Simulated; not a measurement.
**Run report: LiSi16 (charge +1), molecular dynamics (part 1 of 5)**

- system: LiSi16 (defect cell, 17 atoms in the cell, total charge +1)
- method: DFT r2SCAN, scalar-relativistic, plane waves, PAW, PAW set soft_1, no spin polarisation

It belongs to a series of runs on one base structure; here: dynamics from the start. Figures and captions count atoms from 1; the log counts them from 0 in places.

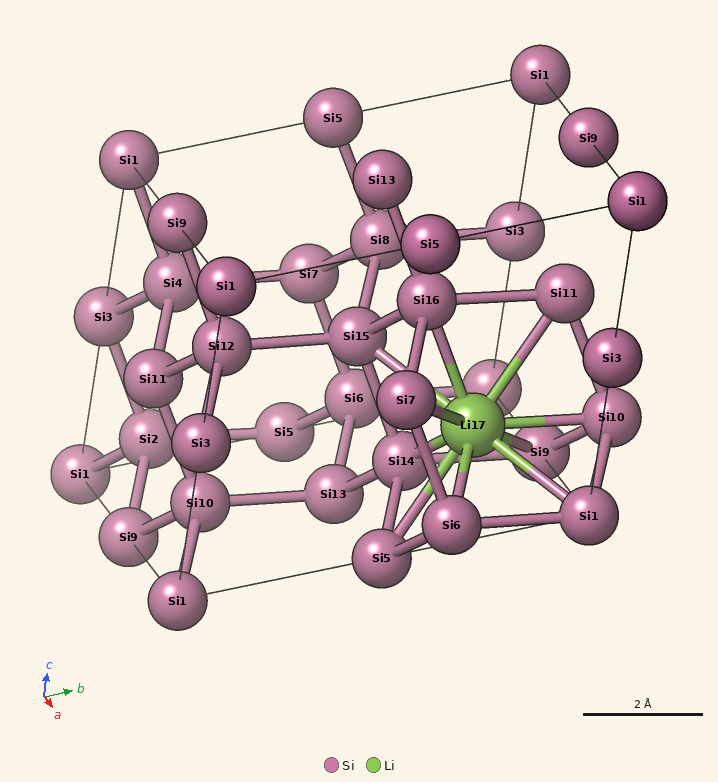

Figure 1. The input geometry (ball-and-stick view of the cell of the calculation, seen slightly off an axis; bonded neighbours outside the cell are drawn too; atoms are numbered from 1 in the order of the input). An atom can appear more than once, as a periodic image. Near neighbours in the periodic cell (some may lie outside the picture): Si has 1 Li at 2.39 to 2.75 Å and 4 Si at 2.31 to 2.38 Å; Si has 4 Si at 2.31 to 2.34 Å; Li has 10 Si at 2.39 to 2.75 Å.

Input file:
```yaml
crystal:
  lattice:
    - [0.0, 5.43, 5.43]
    - [5.43, 0.0, 5.43]
    - [5.43, 5.43, 0.0]
  atoms:
    - { symbol: Si, position: [0.00147122, 0.00206815, -0.00173211] }
    - { symbol: Si, position: [0.12391514, 0.12426578, 0.12748292] }
    - { symbol: Si, position: [9.5e-06, -2.67e-06, 0.49999649] }
    - { symbol: Si, position: [0.12386951, 0.12421416, 0.62442084] }
    - { symbol: Si, position: [0.00147592, 0.49812366, -0.00176372] }
    - { symbol: Si, position: [0.13060258, 0.62308234, 0.12319187] }
    - { symbol: Si, position: [0.00149351, 0.49806546, 0.50233828] }
    - { symbol: Si, position: [0.1238464, 0.62750302, 0.62439361] }
    - { symbol: Si, position: [0.49777241, 0.00203482, -0.0019352] }
    - { symbol: Si, position: [0.62242896, 0.1320849, 0.12277316] }
    - { symbol: Si, position: [0.49771982, 0.00204583, 0.5023008] }
    - { symbol: Si, position: [0.62755539, 0.12405898, 0.62425972] }
    - { symbol: Si, position: [0.49872391, 0.50012644, 0.00078723] }
    - { symbol: Si, position: [0.62236368, 0.62260462, 0.1226974] }
    - { symbol: Si, position: [0.4976921, 0.49786743, 0.50230138] }
    - { symbol: Si, position: [0.6222439, 0.62247026, 0.63278334] }
    - { symbol: Li, position: [0.74716457, 0.75017514, 0.25190029] }
total_charge: 1
basis:
  ecutwfc: 500.0
kpoints:
  mp_grid: { grid: [2, 2, 2] }
hamiltonian:
  xc: r2scan
  pseudopotentials: { kind: paw, paw: { folder: soft_1 } }
scf:
  occupations: { method: fermi_dirac, width: 0.05 }
  lower_state_search: "off"
md:
  timestep: 1.5
  n_steps: 50
  ensemble: nvt_langevin
  temperature: 1500.0
  initial_velocities: maxwell_boltzmann
  seed: 595385
  friction: 0.05
```

Machine: 2 threads of Intel Xeon @ 2.50GHz (Skylake/Cascade Lake), 189 GiB of memory available, shared host.

Run as:
```bash
dft run input.yaml --threads 2 --pin off --max-ram 5120MiB --backend cpu --events-out ev --progress --plain --runs-dir out
```

Output:
```
Warning: md: disabling space-group detection — thermal motion breaks the input geometry's symmetry, so no spatial operation reduces the k-mesh or symmetrises the density; time reversal is kept, so that k and −k are solved as one point where they differ and the mesh holds both, and exact exchange and, on two spinor components, a DFT+U term hold to it where the run has them: on two components no moment then forms, and a state that bears one, which a typed moment (crystal.atoms[].spin; refused beside efield: under a hybrid functional) reaches, can lie lower, under hf by electronvolts; crystal.symmetry.detect: false (a key that needs symmetry detection or time reversal refuses this as the deck is read) with time_reversal: false beside it drops time reversal too
Engine: dft, x86_64-unknown-linux-gnu
Pseudopotentials: kind: paw
Pseudopotential: Si, paw, valence charge 4, recommended cutoff 500 eV (meta_gga), [file]
Pseudopotential: Li, paw, valence charge 3, recommended cutoff 500 eV (meta_gga), [file]
Functional definition: r2SCAN
  parameter k0 = 0.174
  parameter k1 = 0.065
  parameter a1 = 4.9479
  exchange = r2scan_x(k0 = k0, k1 = k1, a1 = a1)
  correlation = r2scan_c
Crystal: 17 atoms, lattice volume = 320.206 Å³
Basis set: ecut = 500 eV, 8099 PW (Γ), exchange–correlation on 240×240×240 points (64 copies of the dense FFT grid, shifted against one another)
Bands: 50, of which v1, the nominal top of the filled ones, is band 33 counted from 1 (32 counted from 0)
Symmetry: 1 space group operations
k-points: 8
Non-local potential: Si, projectors of the file, l = 0: 2, l = 1: 2, l = 2: 1
Non-local potential: Li, projectors of the file, l = 0: 3, l = 1: 2, l = 2: 1
PAW form: soft (Blöchl's): semilocal exchange-correlation on the pseudo side does not see the compensation charge
PAW frozen core: Si, regenerated for the run's functional (the file was generated under x = pbe(κ = 0.804, μ = 0.2195149727645171), c = pbe(β = 0.06672455060314922))
PAW one-centre angular grid: Si, 302 points (default); XC on 160 Gauss nodes
PAW one-centre angular grid: Li, 302 points (default); XC on 295 of its mesh's 2161 points in the sphere
Initial density: superposition of atomic densities (chi_scale 0.1, normalization cell, long waves kept (reshape's long-wave potential 0.03 eV rms))
Initial wavefunctions: pseudopotential atomic-orbital guess
Functional: x = r2scan, c = r2scan; τ floored in thin density (d = 2e-4 eV/Å³)
SCF iter   1: F=-10433.612798 eV  HF=-10436.202904 eV  |F-HF|=2.59e0  |Δ(HF+E_count)|=         —  Δρ=4.93e-2  dr2=9.35e0  dr2_τ=1.17e-1  ethr=3.10e-3  ⟨swp⟩=11.1  Hψ=2536  notcnv=0  defer=4
preconditioner: auto → Resta (q_TF=auto, 2.097 Å⁻¹)  ε∞=4.7  [insulator: Δε(μ)=0.978 eV  Ē_g=8.632 eV  σ=0.050 eV  W_gap=1.00  n_scr=58 (ndim 8)  ℏωp=16.6 eV  f_vac=0.000  D(μ)=0.00/eV (n_scr^D=0)  ε∞_Penn≈4.7]
SCF iter   2: F=-10435.211497 eV  HF=-10435.507979 eV  |F-HF|=2.96e-1  |Δ(HF+E_count)|=   6.95e-1  Δρ=2.95e-2  dr2=2.97e0  dr2_τ=8.16e-3  ethr=3.10e-3  ⟨swp⟩=4.0  Hψ=883  notcnv=0  defer=67
SCF iter   3: F=-10435.573105 eV  HF=-10435.565251 eV  |F-HF|=7.85e-3  |Δ(HF+E_count)|=   5.73e-2  Δρ=3.49e-3  dr2=5.74e-2  dr2_τ=8.29e-4  ethr=3.10e-3  ⟨swp⟩=4.0  Hψ=730  notcnv=0  defer=35
automatic band count: iteration 3 solves 46 bands in place of 50: the levels show a gap, and the empty bands left out lie too high to hold charge; the band table lists the bands solved (type scf.n_extra_bands for more)
SCF iter   4: F=-10435.578441 eV  HF=-10435.577108 eV  |F-HF|=1.33e-3  |Δ(HF+E_count)|=   1.19e-2  Δρ=9.57e-4  dr2=3.17e-3  dr2_τ=3.99e-5  ethr=8.70e-5  ⟨swp⟩=3.0  Hψ=739  notcnv=0  defer=35
SCF iter   5: F=-10435.578748 eV  HF=-10435.578715 eV  |F-HF|=3.30e-5  |Δ(HF+E_count)|=   1.61e-3  Δρ=1.69e-4  dr2=8.12e-5  dr2_τ=1.61e-6  ethr=4.80e-6  ⟨swp⟩=2.0  Hψ=624  notcnv=0  defer=35
SCF iter   6: F=-10435.578767 eV  HF=-10435.578767 eV  |F-HF|=9.33e-8  |Δ(HF+E_count)|=   5.14e-5  Δρ=1.82e-5  dr2=1.28e-6  dr2_τ=2.69e-8  ethr=1.23e-7  ⟨swp⟩=2.5  Hψ=636  notcnv=0  defer=35
SCF iter   7: F=-10435.578875 eV  HF=-10435.578875 eV  |F-HF|=3.93e-9  |Δ(HF+E_count)|=   1.08e-4  Δρ=3.19e-6  dr2=4.28e-8  dr2_τ=6.47e-10  ethr=1.94e-9  ⟨swp⟩=2.0  Hψ=578  notcnv=0  defer=35
SCF iter   8: F=-10435.578875 eV  HF=-10435.578875 eV  |F-HF|=2.80e-10  |Δ(HF+E_count)|=   1.86e-8  Δρ=6.89e-7  dr2=2.27e-9  dr2_τ=2.31e-11  ethr=2.58e-11  ⟨swp⟩=4.9  Hψ=1260  notcnv=0
SCF 1 converged in 8 iterations: F = -10435.578875 eV  dr2 = 2.27e-9
  greatest PAW one-centre occupation: 0.999 electrons in one spin orbital (limit 2), on the Li atom at site 16 (counted from 0), in its partial waves of l = 0
md step     0: t =     0.00 fs  T =  1411.8 K  F+E_penalty+E_count = -10435.57887517 eV  E_kin = 3.102240 eV  (8 SCF iters)
Initial density: handed on by an earlier stage of this run
Initial wavefunctions: those handed on with the density
iter 1 solved again at ethr=1.23e-5 eV; its pass at ethr=3.10e-3 eV (dr2=8.10e-3 eV) is discarded
SCF iter   1: F=-10435.543092 eV  HF=-10435.544687 eV  |F-HF|=1.60e-3  |Δ(HF+E_count)|=         —  Δρ=1.53e-3  dr2=9.26e-3  dr2_τ=6.07e-4  ethr=1.23e-5  ⟨swp⟩=2.8  Hψ=2380  notcnv=0
automatic band count: iteration 1 solves 44 bands in place of 50: the levels show a gap, and the empty bands left out lie too high to hold charge; the band table lists the bands solved (type scf.n_extra_bands for more)
preconditioner: auto → Resta (q_TF=auto, 2.097 Å⁻¹)  ε∞=5.6  [insulator: Δε(μ)=0.778 eV  Ē_g=7.776 eV  σ=0.050 eV  W_gap=1.00  n_scr=58 (ndim 8)  ℏωp=16.6 eV  f_vac=0.000  D(μ)=0.01/eV (n_scr^D=0)  ε∞_Penn≈5.6]
SCF iter   2: F=-10435.545619 eV  HF=-10435.546200 eV  |F-HF|=5.80e-4  |Δ(HF+E_count)|=   1.51e-3  Δρ=8.79e-4  dr2=2.50e-3  dr2_τ=8.27e-6  ethr=1.23e-5  ⟨swp⟩=2.1  Hψ=615  notcnv=0
SCF iter   3: F=-10435.546170 eV  HF=-10435.546168 eV  |F-HF|=2.63e-6  |Δ(HF+E_count)|=   3.20e-5  Δρ=1.16e-4  dr2=5.04e-5  dr2_τ=6.00e-7  ethr=3.79e-6  ⟨swp⟩=2.6  Hψ=609  notcnv=0
SCF iter   4: F=-10435.546173 eV  HF=-10435.546172 eV  |F-HF|=8.69e-7  |Δ(HF+E_count)|=   4.14e-6  Δρ=2.59e-5  dr2=3.31e-6  dr2_τ=3.31e-8  ethr=7.64e-8  ⟨swp⟩=2.6  Hψ=652  notcnv=0
SCF iter   5: F=-10435.546278 eV  HF=-10435.546277 eV  |F-HF|=6.36e-8  |Δ(HF+E_count)|=   1.06e-4  Δρ=5.40e-6  dr2=1.37e-7  dr2_τ=1.15e-9  ethr=5.01e-9  ⟨swp⟩=2.8  Hψ=621  notcnv=0
SCF iter   6: F=-10435.546278 eV  HF=-10435.546278 eV  |F-HF|=7.71e-10  |Δ(HF+E_count)|=   8.51e-8  Δρ=8.70e-7  dr2=3.58e-9  dr2_τ=5.78e-11  ethr=2.58e-11  ⟨swp⟩=5.0  Hψ=1336  notcnv=0
SCF 2 converged in 6 iterations: F = -10435.546278 eV  dr2 = 3.58e-9
md step     1: t =     1.50 fs  T =  1230.3 K  F+E_penalty+E_count = -10435.54627758 eV  E_kin = 2.703559 eV  (6 SCF iters)
[... from here on the SCF iterations and repeated set-up lines of each step are left out, up to the last step ...]
md step     2: t =     3.00 fs  T =  1087.2 K  F+E_penalty+E_count = -10435.46685090 eV  E_kin = 2.389057 eV  (6 SCF iters)
md step     3: t =     4.50 fs  T =  1267.4 K  F+E_penalty+E_count = -10435.34989672 eV  E_kin = 2.785057 eV  (6 SCF iters)
md step     4: t =     6.00 fs  T =  1310.6 K  F+E_penalty+E_count = -10435.18679554 eV  E_kin = 2.879848 eV  (6 SCF iters)
md step     5: t =     7.50 fs  T =  1274.4 K  F+E_penalty+E_count = -10434.98265020 eV  E_kin = 2.800470 eV  (5 SCF iters)
md step     6: t =     9.00 fs  T =  1265.5 K  F+E_penalty+E_count = -10434.76090451 eV  E_kin = 2.780814 eV  (5 SCF iters)
md step     7: t =    10.50 fs  T =  1322.1 K  F+E_penalty+E_count = -10434.51728913 eV  E_kin = 2.905236 eV  (5 SCF iters)
md step     8: t =    12.00 fs  T =  1086.4 K  F+E_penalty+E_count = -10434.25263395 eV  E_kin = 2.387259 eV  (5 SCF iters)
md step     9: t =    13.50 fs  T =  1153.0 K  F+E_penalty+E_count = -10434.01800449 eV  E_kin = 2.533646 eV  (5 SCF iters)
md step    10: t =    15.00 fs  T =  1120.6 K  F+E_penalty+E_count = -10433.82496530 eV  E_kin = 2.462362 eV  (6 SCF iters)
md step    11: t =    16.50 fs  T =  1445.3 K  F+E_penalty+E_count = -10433.66589735 eV  E_kin = 3.175962 eV  (5 SCF iters)
md step    12: t =    18.00 fs  T =  1304.6 K  F+E_penalty+E_count = -10433.53372617 eV  E_kin = 2.866814 eV  (5 SCF iters)
md step    13: t =    19.50 fs  T =  1270.7 K  F+E_penalty+E_count = -10433.42797561 eV  E_kin = 2.792300 eV  (5 SCF iters)
md step    14: t =    21.00 fs  T =  1358.7 K  F+E_penalty+E_count = -10433.35178849 eV  E_kin = 2.985695 eV  (5 SCF iters)
md step    15: t =    22.50 fs  T =  1368.0 K  F+E_penalty+E_count = -10433.30355861 eV  E_kin = 3.006125 eV  (5 SCF iters)
md step    16: t =    24.00 fs  T =  1545.1 K  F+E_penalty+E_count = -10433.27989959 eV  E_kin = 3.395315 eV  (6 SCF iters)
md step    17: t =    25.50 fs  T =  1387.3 K  F+E_penalty+E_count = -10433.24939062 eV  E_kin = 3.048561 eV  (5 SCF iters)
md step    18: t =    27.00 fs  T =  1600.8 K  F+E_penalty+E_count = -10433.21026927 eV  E_kin = 3.517549 eV  (5 SCF iters)
md step    19: t =    28.50 fs  T =  1482.5 K  F+E_penalty+E_count = -10433.19801348 eV  E_kin = 3.257641 eV  (5 SCF iters)
md step    20: t =    30.00 fs  T =  1328.9 K  F+E_penalty+E_count = -10433.19688450 eV  E_kin = 2.920194 eV  (6 SCF iters)
md step    21: t =    31.50 fs  T =  1377.6 K  F+E_penalty+E_count = -10433.19975439 eV  E_kin = 3.027142 eV  (5 SCF iters)
md step    22: t =    33.00 fs  T =  1590.4 K  F+E_penalty+E_count = -10433.20559132 eV  E_kin = 3.494823 eV  (5 SCF iters)
md step    23: t =    34.50 fs  T =  1712.6 K  F+E_penalty+E_count = -10433.19503031 eV  E_kin = 3.763381 eV  (6 SCF iters)
md step    24: t =    36.00 fs  T =  1677.4 K  F+E_penalty+E_count = -10433.15821680 eV  E_kin = 3.685845 eV  (5 SCF iters)
md step    25: t =    37.50 fs  T =  1458.0 K  F+E_penalty+E_count = -10433.11967876 eV  E_kin = 3.203842 eV  (5 SCF iters)
md step    26: t =    39.00 fs  T =  1425.1 K  F+E_penalty+E_count = -10433.10522273 eV  E_kin = 3.131522 eV  (5 SCF iters)
md step    27: t =    40.50 fs  T =  1334.8 K  F+E_penalty+E_count = -10433.09775390 eV  E_kin = 2.933022 eV  (5 SCF iters)
md step    28: t =    42.00 fs  T =  1463.0 K  F+E_penalty+E_count = -10433.10400122 eV  E_kin = 3.214817 eV  (5 SCF iters)
md step    29: t =    43.50 fs  T =  1515.8 K  F+E_penalty+E_count = -10433.11258642 eV  E_kin = 3.330739 eV  (5 SCF iters)
md step    30: t =    45.00 fs  T =  1482.2 K  F+E_penalty+E_count = -10433.11330664 eV  E_kin = 3.257052 eV  (6 SCF iters)
md step    31: t =    46.50 fs  T =  1441.3 K  F+E_penalty+E_count = -10433.09628055 eV  E_kin = 3.167190 eV  (5 SCF iters)
md step    32: t =    48.00 fs  T =  1241.6 K  F+E_penalty+E_count = -10433.04734467 eV  E_kin = 2.728403 eV  (5 SCF iters)
md step    33: t =    49.50 fs  T =  1162.6 K  F+E_penalty+E_count = -10433.00322377 eV  E_kin = 2.554829 eV  (6 SCF iters)
md step    34: t =    51.00 fs  T =  1104.9 K  F+E_penalty+E_count = -10432.96255644 eV  E_kin = 2.427938 eV  (6 SCF iters)
md step    35: t =    52.50 fs  T =  1094.8 K  F+E_penalty+E_count = -10432.94259220 eV  E_kin = 2.405811 eV  (5 SCF iters)
md step    36: t =    54.00 fs  T =  1021.0 K  F+E_penalty+E_count = -10432.92595254 eV  E_kin = 2.243467 eV  (5 SCF iters)
md step    37: t =    55.50 fs  T =  1008.2 K  F+E_penalty+E_count = -10432.87169914 eV  E_kin = 2.215350 eV  (5 SCF iters)
md step    38: t =    57.00 fs  T =   995.3 K  F+E_penalty+E_count = -10432.80035047 eV  E_kin = 2.186995 eV  (6 SCF iters)
md step    39: t =    58.50 fs  T =   969.2 K  F+E_penalty+E_count = -10432.72296746 eV  E_kin = 2.129636 eV  (5 SCF iters)
md step    40: t =    60.00 fs  T =  1083.1 K  F+E_penalty+E_count = -10432.66553410 eV  E_kin = 2.380099 eV  (6 SCF iters)
md step    41: t =    61.50 fs  T =  1160.9 K  F+E_penalty+E_count = -10432.62040908 eV  E_kin = 2.550958 eV  (5 SCF iters)
md step    42: t =    63.00 fs  T =   947.1 K  F+E_penalty+E_count = -10432.56547428 eV  E_kin = 2.081170 eV  (5 SCF iters)
md step    43: t =    64.50 fs  T =   932.5 K  F+E_penalty+E_count = -10432.51685157 eV  E_kin = 2.049091 eV  (5 SCF iters)
md step    44: t =    66.00 fs  T =   995.9 K  F+E_penalty+E_count = -10432.49369074 eV  E_kin = 2.188413 eV  (5 SCF iters)
md step    45: t =    67.50 fs  T =  1155.6 K  F+E_penalty+E_count = -10432.51802524 eV  E_kin = 2.539239 eV  (5 SCF iters)
md step    46: t =    69.00 fs  T =  1139.4 K  F+E_penalty+E_count = -10432.57027969 eV  E_kin = 2.503830 eV  (5 SCF iters)
md step    47: t =    70.50 fs  T =  1116.8 K  F+E_penalty+E_count = -10432.62275384 eV  E_kin = 2.454047 eV  (5 SCF iters)
md step    48: t =    72.00 fs  T =  1497.7 K  F+E_penalty+E_count = -10432.64929358 eV  E_kin = 3.291061 eV  (5 SCF iters)
md step    49: t =    73.50 fs  T =  1597.7 K  F+E_penalty+E_count = -10432.61099556 eV  E_kin = 3.510854 eV  (5 SCF iters)
automatic band count: iteration 1 solves 44 bands in place of 50: the levels show a gap, and the empty bands left out lie too high to hold charge; the band table lists the bands solved (type scf.n_extra_bands for more)
[...]
preconditioner: auto → Resta (q_TF=auto, 2.097 Å⁻¹)  ε∞=5.8  [insulator: Δε(μ)=0.169 eV  Ē_g=7.584 eV  σ=0.050 eV  W_gap=0.69  n_scr=58 (ndim 8)  ℏωp=16.6 eV  f_vac=0.000  D(μ)=1.34/eV (n_scr^D=0)  ε∞_Penn≈5.8]
SCF iter   2: F=-10432.541688 eV  HF=-10432.542548 eV  |F-HF|=8.60e-4  |Δ(HF+E_count)|=   1.65e-3  Δρ=9.08e-4  dr2=2.80e-3  dr2_τ=8.25e-6  ethr=1.45e-5  ⟨swp⟩=2.0  Hψ=617  notcnv=0
SCF iter   3: F=-10432.542403 eV  HF=-10432.542398 eV  |F-HF|=4.72e-6  |Δ(HF+E_count)|=   1.50e-4  Δρ=1.08e-4  dr2=3.96e-5  dr2_τ=5.70e-7  ethr=4.24e-6  ⟨swp⟩=3.4  Hψ=692  notcnv=0
SCF iter   4: F=-10432.542413 eV  HF=-10432.542412 eV  |F-HF|=1.21e-6  |Δ(HF+E_count)|=   1.39e-5  Δρ=2.92e-5  dr2=3.09e-6  dr2_τ=3.25e-8  ethr=5.99e-8  ⟨swp⟩=2.6  Hψ=623  notcnv=0
SCF iter   5: F=-10432.542512 eV  HF=-10432.542512 eV  |F-HF|=5.05e-8  |Δ(HF+E_count)|=   1.00e-4  Δρ=4.91e-6  dr2=9.93e-8  dr2_τ=1.47e-9  ethr=4.68e-9  ⟨swp⟩=2.9  Hψ=647  notcnv=0
SCF iter   6: F=-10432.542512 eV  HF=-10432.542512 eV  |F-HF|=1.27e-9  |Δ(HF+E_count)|=   7.11e-8  Δρ=1.24e-6  dr2=7.26e-9  dr2_τ=9.53e-11  ethr=2.58e-11  ⟨swp⟩=5.1  Hψ=1323  notcnv=0
SCF 51 converged in 6 iterations: F = -10432.542512 eV  dr2 = 7.26e-9
md step    50: t =    75.00 fs  T =  1402.8 K  F+E_penalty+E_count = -10432.54251231 eV  E_kin = 3.082544 eV  (6 SCF iters)
iter 1 solved again at ethr=1.10e-11 eV; its pass at ethr=3.10e-3 eV (dr2=7.25e-9 eV) is discarded
SCF iter   1: F=-10432.542512 eV  HF=-10432.542512 eV  |F-HF|=1.28e-9  |Δ(HF+E_count)|=         —  Δρ=1.24e-6  dr2=7.26e-9  dr2_τ=9.53e-11  ethr=1.10e-11  ⟨swp⟩=4.4  Hψ=2184  notcnv=0
preconditioner: auto → Resta (q_TF=auto, 2.097 Å⁻¹)  ε∞=5.0  [insulator: Δε(μ)=0.167 eV  Ē_g=8.324 eV  σ=0.050 eV  W_gap=0.68  n_scr=58 (ndim 8)  ℏωp=16.6 eV  f_vac=0.000  D(μ)=1.36/eV (n_scr^D=0)  ε∞_Penn≈5.0]
SCF iter   2: F=-10432.542512 eV  HF=-10432.542512 eV  |F-HF|=1.25e-9  |Δ(HF+E_count)|=   1.74e-9  Δρ=7.70e-7  dr2=2.40e-9  dr2_τ=1.53e-11  ethr=1.10e-11  ⟨swp⟩=4.0  Hψ=1080  notcnv=0
SCF 52 converged in 2 iterations: F = -10432.542512 eV  dr2 = 2.40e-9
```

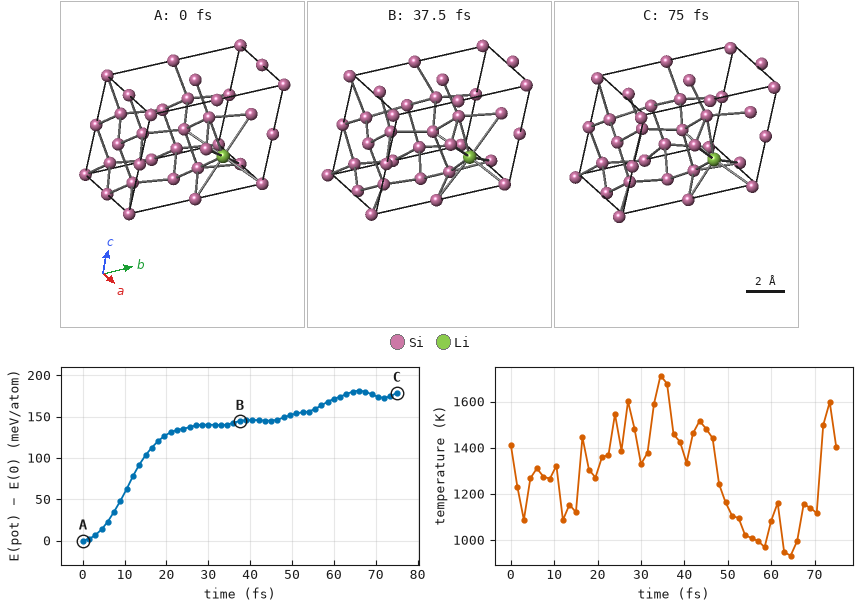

Figure 2. Frames of the molecular dynamics (ball-and-stick, reduced simulation cell, seen slightly off an axis) above the curves, on which the letters mark them. The trajectory kept here has 51 frames over 75 fs. The temperature starts at 1412 K, ranges from 932 to 1713 K and averages 1221 K over the second half. The potential energy ends 178.6 meV/atom above its first value. With the common drift removed, the root-mean-square displacement is 0.29 Å.

```
SCF converged after 2 iterations
Free energy (F): -10432.542512 eV
Harris-Foulkes:  -10432.542512 eV  (|F-HF|=1.25e-9)
Internal energy: -10432.531175 eV  (E = F + TS)
E sigma→0 (E₀):  -10432.536844 eV
Entropy (-TS):   -0.011337 eV (-0.667 meV/atom)
Fermi energy:    6.755629 eV
--- Per-component energies (eV) ---
  E_band       = -11.484184
  E_kinetic    = 663.285155
  E_local      = -493.829244  (includes V_loc(G=0)·N_el)
  E_nonlocal   = 332.370030
  E_hartree    = 157.622313
  E_xc         = -843.704818
  E_vxc        = -813.485160  (∫ρ·V_xc dr)
  E_paw        = -8318.894696  (= ΣΔE_a)
  E_vpaw       = -46.631020  (= ΣTr[D̂ρ^β])
  E_aug_tail   = 0.000363  (compensation charges beyond the density's cutoff)
  E_vtau       = 31.561212  (kinetic-family band-sum trace: ∫τ·v_τ [+ j·A + Jᵃ·Aᵃ] dr)
  E_ewald      = -1928.157349
  E_core_change = -1.222929  (= ΣΔE_core)
  E_smearing   = -0.011337  (= −TS)
  E_closure    = -0.000000  (closes the sum)
  E_deformation_potential = 13.071136  (in the stress; not in F)
  Σ components = -10432.542512   (vs F -10432.542512, Δ=0.00e0)
```

The r2SCAN dynamics run behind this (17 atoms in its input) took 25 min (wall time) on 2 threads of Intel Xeon at 2.5 GHz (Skylake/Cascade Lake). The machine was shared, so the time is rough. The program was a development build.
